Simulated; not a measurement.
# Run report: K₃NaRh₂, band-structure calculation

System: K₃NaRh₂ (P6/mmm, 6 atoms in the cell).
Method: DFT PBE, scalar-relativistic, plane waves, PAW, no spin polarisation.

The structure was made by a generator, so it may or may not be a known phase. Figures and captions count atoms from 1; the log counts them from 0 in places.

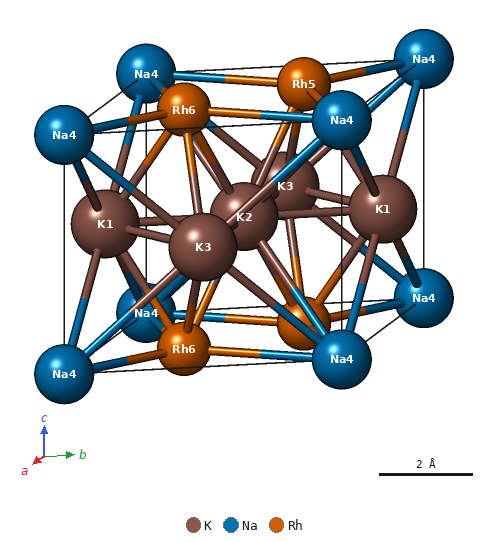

*The input geometry (ball-and-stick view of the cell of the calculation, seen slightly off an axis; atoms are numbered from 1 in the order of the input). An atom can appear more than once, as a periodic image.*

Key numbers

```json
{"quantity": "outcome", "value": "converged"}
{"quantity": "space group (tolerance 0.01 Å)", "value": "P6/mmm (191)"}
{"quantity": "electrons treated", "value": "70"}
{"quantity": "free energy", "value": "−18900.4994 eV"}
{"quantity": "Fermi energy", "value": "6.307 eV"}
{"quantity": "gap on the k-point mesh", "value": "none (metallic)"}
{"quantity": "pressure", "value": "−0.03 GPa"}
{"quantity": "largest force (length of the vector)", "value": "under 0.001 eV/Å"}
{"quantity": "hardware", "value": "1 thread of Intel Xeon @ 2.50GHz (Skylake/Cascade Lake), 189 GiB of memory available, shared host"}
{"quantity": "wall time", "value": "2.7 min"}
{"quantity": "peak memory", "value": "0.86 GiB"}
```

The input
```yaml
crystal:
  lattice:
    - [6.1826768869, 0.0, 0.0]
    - [-3.0913384435, 5.3543552474, 0.0]
    - [0.0, 0.0, 5.3225963738]
  atoms:
    - { symbol: K, position: [0.5, 0.0, 0.5] }
    - { symbol: K, position: [0.5, 0.5, 0.5] }
    - { symbol: K, position: [0.0, 0.5, 0.5] }
    - { symbol: Na, position: [0.0, 0.0, 0.0] }
    - { symbol: Rh, position: [0.3333333333, 0.6666666667, 0.0] }
    - { symbol: Rh, position: [0.6666666667, 0.3333333333, 0.0] }
basis:
  ecutwfc: 420
kpoints:
  mp_grid: { grid: [6, 6, 8] }
  band_path:
    path:
      - [[0.0, 0.0, 0.0], [0.5, 0.0, 0.0], [0.33333333, 0.33333333, 0.0], [0.0, 0.0, 0.0], [0.0, 0.0, 0.5], [0.5, 0.0, 0.5], [0.33333333, 0.33333333, 0.5], [0.0, 0.0, 0.5]]
      - [[0.5, 0.0, 0.5], [0.5, 0.0, 0.0]]
      - [[0.33333333, 0.33333333, 0.5], [0.33333333, 0.33333333, 0.0]]
    npoints: 14
hamiltonian:
  xc: pbe
scf:
  occupations: { method: gaussian, width: 0.1 }
  n_extra_bands: 15
output:
  forces: true
  stress: true
  eigenvalues: true
  populations: true
  dos: { projected: true, de: 0.02, nscf_kmesh: { grid: [8, 8, 10] } }
  bader: true
  write_density: true
  write_potential: true
  elf: true
  volumetric_format: npy
```

Command:
```bash
dft run input.yaml --threads 1 --pin off --max-ram 2560MiB --backend cpu --events-out ev --progress --plain --runs-dir out
```

Output
```
scf.n_extra_bands = 15 over 35 filled bands (N_el = 70.0): the run solves 50 bands
Engine: dft, x86_64-unknown-linux-gnu
Pseudopotentials: kind: paw
Pseudopotential: K, paw, valence charge 9, recommended cutoff 420 eV (normal), K.paw
Pseudopotential: Na, paw, valence charge 9, recommended cutoff 420 eV (normal), Na.paw
Pseudopotential: Rh, paw, valence charge 17, recommended cutoff 420 eV (normal), Rh.paw
Functional definition: PBE
  parameter kappa = 0.804
  parameter beta = 0.06672455060314922
  exchange = pbe_x(kappa = kappa, mu = beta*pi^2/3)
  correlation = pbe_c(beta = beta)
Crystal: 6 atoms, lattice volume = 176.201 Å³
Basis set: ecut = 420 eV, 3479 PW (Γ), exchange–correlation on 90×90×72 points (8 copies of the dense FFT grid, shifted against one another)
Bands: 50, of which v1, the nominal top of the filled ones, is band 35 counted from 1 (34 counted from 0)
Symmetry: 24 space group operations
Space group: P6/mmm (ITA 191), of the structure as read, at distance tolerance 5.6e-5 Å
k-points: 35 of 288
Non-local potential: K, projectors of the file, l = 0: 3, l = 1: 2, l = 2: 2
Non-local potential: Na, projectors of the file, l = 0: 3, l = 1: 2, l = 2: 1
Non-local potential: Rh, projectors of the file, l = 0: 3, l = 1: 2, l = 2: 2, l = 3: 1
PAW form: soft (Blöchl's): semilocal exchange-correlation on the pseudo side does not see the compensation charge
PAW one-centre angular grid: K, 110 points (default); XC on 64 Gauss nodes
PAW one-centre angular grid: Na, 110 points (default); XC on 64 Gauss nodes
PAW one-centre angular grid: Rh, 590 points (default); XC on 64 Gauss nodes
Initial density: superposition of atomic densities (neutral atoms: chi_scale 0, normalization atom), corrected by the library's trained network
Initial wavefunctions: pseudopotential atomic-orbital guess
Functional: x = pbe(κ = 0.804, μ = 0.2195149727645171), c = pbe(β = 0.06672455060314922)
SCF iter   1: F=—  HF=-18900.507071 eV  |F-HF|=—  |Δ(HF+E_count)|=         —  Δρ=7.65e-3  dr2=4.55e-2  ethr=1.77e-3  ⟨swp⟩=7.0  Hψ=7507  notcnv=0  defer=62
preconditioner: auto → LDOS  [metal: Δε(μ)=0.143 eV  Ē_g=10.912 eV  σ=0.100 eV  W_gap=0.50  n_scr=26 (ndim 8)  ℏωp=17.7 eV  f_vac=0.081  D(μ)=3.11/eV (n_scr^D=20)  β→1.0]
SCF iter   2: F=—  HF=-18900.518115 eV  |F-HF|=—  |Δ(HF+E_count)|=   1.10e-2  Δρ=8.47e-3  dr2=1.40e-1  ethr=6.50e-5  ⟨swp⟩=2.0  Hψ=3428  notcnv=0  defer=108
SCF iter   3: F=—  HF=-18900.502522 eV  |F-HF|=—  |Δ(HF+E_count)|=   1.56e-2  Δρ=3.72e-3  dr2=3.21e-2  ethr=6.50e-5  ⟨swp⟩=2.0  Hψ=2494  notcnv=0  defer=108
SCF iter   4: F=—  HF=-18900.499311 eV  |F-HF|=—  |Δ(HF+E_count)|=   3.21e-3  Δρ=3.29e-4  dr2=3.05e-4  ethr=4.59e-5  ⟨swp⟩=1.8  Hψ=1625  notcnv=0  defer=107
SCF iter   5: F=—  HF=-18900.499297 eV  |F-HF|=—  |Δ(HF+E_count)|=   1.41e-5  Δρ=1.31e-4  dr2=4.81e-5  ethr=4.35e-7  ⟨swp⟩=2.0  Hψ=1653  notcnv=0  defer=107
SCF iter   6: F=—  HF=-18900.499402 eV  |F-HF|=—  |Δ(HF+E_count)|=   1.06e-4  Δρ=1.82e-5  dr2=1.09e-6  ethr=6.87e-8  ⟨swp⟩=1.6  Hψ=1752  notcnv=0  defer=76
SCF iter   7: F=-18900.499402 eV  HF=-18900.499402 eV  |F-HF|=7.81e-9  |Δ(HF+E_count)|=   1.92e-7  Δρ=3.25e-6  dr2=1.16e-8  ethr=1.43e-10  ⟨swp⟩=14.6  Hψ=12602  notcnv=0
SCF 1 converged in 7 iterations: F = -18900.499402 eV  dr2 = 1.16e-8
  greatest PAW one-centre occupation: 1.000 electrons in one spin orbital (limit 2), on the Rh atom at site 5 (counted from 0), in its partial waves of l = 0
```

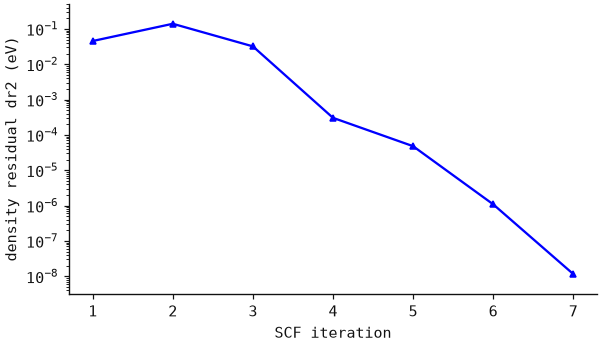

*Convergence of the self-consistent field: density residual dr2 against the SCF iteration.*

The residual comes down, with one marked jump up, by a factor of about 3, at step 2.

```
NSCF: frozen V_eff on 129 k-points
NSCF: frozen V_eff on 60 k-points
SCF converged after 7 iterations
Free energy (F): -18900.499402 eV
Harris-Foulkes:  -18900.499402 eV  (|F-HF|=7.81e-9)
Internal energy: -18900.484200 eV  (E = F + TS)
E sigma→0 (E₀):  -18900.491801 eV
Entropy (-TS):   -0.015202 eV (-2.534 meV/atom)
Fermi energy:    6.307231 eV
--- Per-component energies (eV) ---
  E_band       = -1113.536981
  E_kinetic    = 2035.703016
  E_local      = -8868.231773  (includes V_loc(G=0)·N_el)
  E_nonlocal   = 876.907258
  E_hartree    = 3308.340541
  E_xc         = -883.658464
  E_vxc        = -1095.352190  (∫ρ·V_xc dr)
  E_paw        = -9789.025986  (= ΣΔE_a)
  E_vpaw       = -679.248834  (= ΣTr[D̂ρ^β])
  E_aug_tail   = 0.001730  (compensation charges beyond the density's cutoff)
  E_ewald      = -5580.520522
  E_smearing   = -0.015202  (= −TS)
  E_closure    = -0.000000  (closes the sum)
  Σ components = -18900.499402   (vs F -18900.499402, Δ=0.00e0)
--- Forces (eV/Å), atoms counted from 1 ---
  atom   1  K      0.00000000    -0.00000000     0.00000000
  atom   2  K      0.00000000     0.00000000     0.00000000
  atom   3  K     -0.00000000    -0.00000000     0.00000000
  atom   4  Na     0.00000000     0.00000000     0.00000000
  atom   5  Rh    -0.00000000     0.00000000     0.00000000
  atom   6  Rh     0.00000000    -0.00000000     0.00000000
  max |Σ_I F_I| component: 3.68e-30 eV/Å
--- Stress (GPa, compression-positive) ---
       -0.037596      -0.000000       0.000000
       -0.000000      -0.037596       0.000000
        0.000000       0.000000      -0.020332
  P = ⅓ Tr σ = -0.0318 GPa (-0.318 kbar)
--- Band table (eV; the first three rows and the last of 35) ---
  k-point 0: bands = ["-70.2056", "-70.2047", "-45.8487", "-38.2412", "-38.2412", "-38.2306", "-38.2306", "-37.9777", "-37.9757", "-25.0011", "-24.7300", "-24.7300", "-17.8307", "-17.7380", "-17.7380", "-9.5101", "-8.8677", "-8.8677", "-8.3411", "-8.0585", "-8.0585", "-8.0057", "-7.8241", "-7.8241", "3.3707", "5.2549", "5.6573", "5.6573", "5.6799", "5.6799", "5.8487", "5.8487", "5.8861", "5.8861", "6.0273", "7.1673", "8.6507", "8.6507", "8.7593", "9.2947", "9.4457", "9.6605", "10.1048", "10.1048", "11.0009", "11.0009", "11.0045", "11.0045", "12.8426", "13.5966"]
  k-point 1: bands = ["-70.2056", "-70.2047", "-45.8487", "-38.2412", "-38.2412", "-38.2306", "-38.2306", "-37.9777", "-37.9757", "-25.0009", "-24.7300", "-24.7300", "-17.8308", "-17.7380", "-17.7380", "-9.5078", "-8.8678", "-8.8678", "-8.3472", "-8.0584", "-8.0584", "-8.0056", "-7.8243", "-7.8243", "3.4748", "5.2972", "5.6490", "5.6490", "5.6617", "5.6617", "5.8179", "5.8179", "5.9123", "5.9205", "5.9205", "7.0952", "8.6345", "8.7942", "8.7942", "8.8250", "9.8153", "9.9672", "9.9927", "9.9927", "10.9598", "10.9598", "11.1134", "11.1134", "12.5092", "13.9344"]
  k-point 2: bands = ["-70.2056", "-70.2047", "-45.8487", "-38.2412", "-38.2412", "-38.2306", "-38.2306", "-37.9777", "-37.9757", "-25.0002", "-24.7301", "-24.7301", "-17.8309", "-17.7380", "-17.7380", "-9.5022", "-8.8681", "-8.8681", "-8.3619", "-8.0581", "-8.0581", "-8.0055", "-7.8246", "-7.8246", "3.7641", "5.4105", "5.6043", "5.6043", "5.6269", "5.6269", "5.6667", "5.7783", "5.7783", "5.9965", "5.9965", "6.8135", "8.3010", "8.5148", "9.1743", "9.1743", "9.7765", "9.7765", "10.1984", "10.5332", "10.8322", "10.8322", "11.3222", "11.3222", "11.9044", "14.3548"]
  k-point 34: bands = ["-70.2052", "-70.2052", "-45.8487", "-38.2420", "-38.2359", "-38.2359", "-38.2297", "-37.9768", "-37.9768", "-24.8674", "-24.8674", "-24.7309", "-17.8310", "-17.7380", "-17.7380", "-8.8784", "-8.8784", "-8.6893", "-8.2736", "-8.2736", "-8.2228", "-8.2228", "-8.0594", "-8.0444", "5.0980", "5.3455", "5.4416", "5.4416", "5.6786", "5.6786", "5.7125", "5.7125", "6.1745", "6.3044", "6.3044", "6.4387", "6.7652", "7.5899", "8.4557", "8.4557", "10.3338", "10.3338", "10.3595", "10.3595", "11.3393", "11.9158", "11.9158", "12.5933", "13.3247", "13.4246"]
--- Löwdin populations: 6 sites ---
  site symbol       q [e]
     0      K      8.4183
     1      K      8.4183
     2      K      8.4183
     3     Na      8.7621
     4     Rh     17.7275
     5     Rh     17.7275
  spilling = 0.007543 (of n_electrons = 70.000000)
--- Bader charges: 6 sites ---
  site symbol  charge [e]  shift [e]
     0      K      0.5988     0.0000
     1      K      0.5988     0.0000
     2      K      0.5988     0.0000
     3     Na      0.6194     0.0000
     4     Rh     -1.2080     0.0000
     5     Rh     -1.2079     0.0000
  estimated error of the sums over rays = 3.1e-4 e
```

File bader_charges.tsv
```
# site	symbol	x_ang	y_ang	z_ang	partial_charge_e	electrons	volume_ang3	relative_density_drop	shared_charge_e	partial_wave_shift_e
# quadrature_error_electrons = 3.1e-4
0	K	3.0913	0.0000	2.6613	0.59881	18.40119	22.07	-	0.59881	0.00000
1	K	1.5457	2.6772	2.6613	0.59881	18.40119	22.07	-	0.59881	0.00000
2	K	-1.5457	2.6772	2.6613	0.59881	18.40119	22.07	-	0.59881	0.00000
3	Na	0.0000	0.0000	0.0000	0.61939	10.38061	19.37	-	0.61939	0.00000
4	Rh	0.0000	3.5696	0.0000	-1.20796	46.20796	45.31	-	-1.20796	0.00000
5	Rh	3.0913	1.7848	0.0000	-1.20786	46.20786	45.31	-	-1.20786	0.00000
```

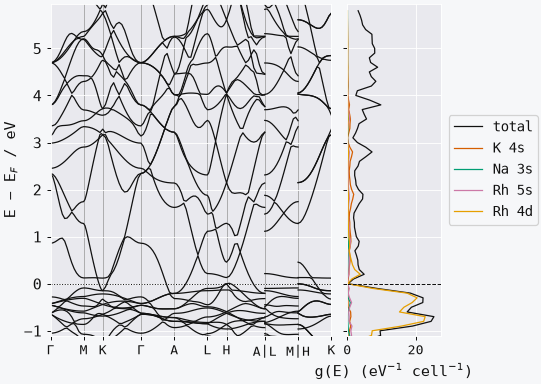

*Band structure along Γ–M–K–Γ–A–L–H–A|L–M|H–K and density of states (projected on Löwdin-orthogonalised atomic shells), with energies from the Fermi level.*

Bands cross the Fermi level: a metal at this level of theory.

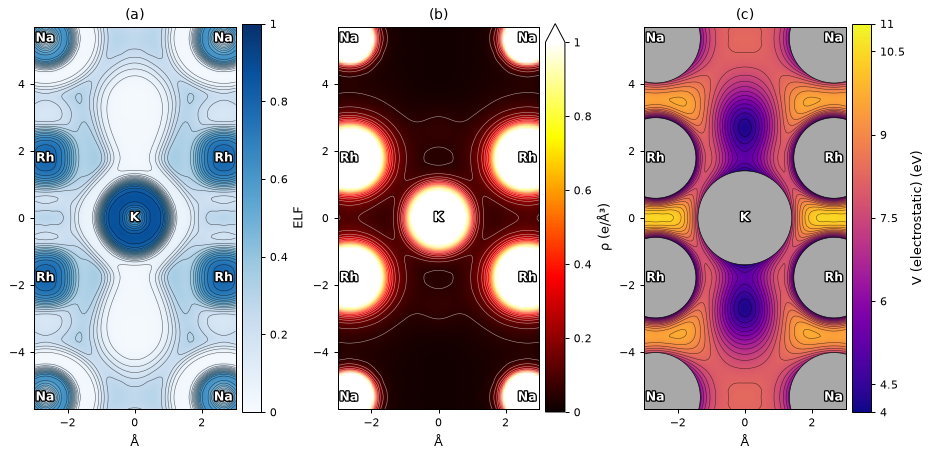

*(a) ELF; (b) valence electron density; (c) electrostatic potential (local pseudopotential plus Hartree) felt by an electron on the (110) plane of the conventional cell. Grey discs, where drawn, cover atomic cores.*

The section cuts through K, Na and Rh sites. K–Rh (3.20 Å): ρ is about 0.12 e/Å³ halfway; the ELF is about 0.15 at the midpoint (no shared electron pair). Na–Rh (3.57 Å): ρ is about 0.06 e/Å³ halfway, with its minimum of 0.04 e/Å³ about 1.4 Å from Na; the ELF is about 0.20 at the midpoint; no shared electron pair. Away from the nuclei the density in this plane falls to 0.01 e/Å³ at its lowest. The strong features right at K, Na and Rh lie inside the PAW spheres (semicore, d or f shells) and say nothing about bonding. Outside the cores the potential energy rises away from the atoms and is highest about 1.8 Å from the nearest atoms; outside the discs it spans about 6 eV, and its zero is arbitrary. The fields are those of the smooth PAW valence density.

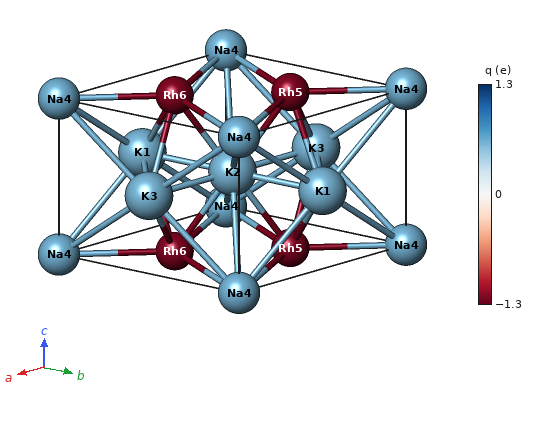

*Bader charges, as the colour of each atom (ball-and-stick view of the cell of the calculation, seen at an oblique angle; atoms are numbered from 1 in the order of the input).*

By element: K +0.60, Na +0.62 and Rh −1.21 e.
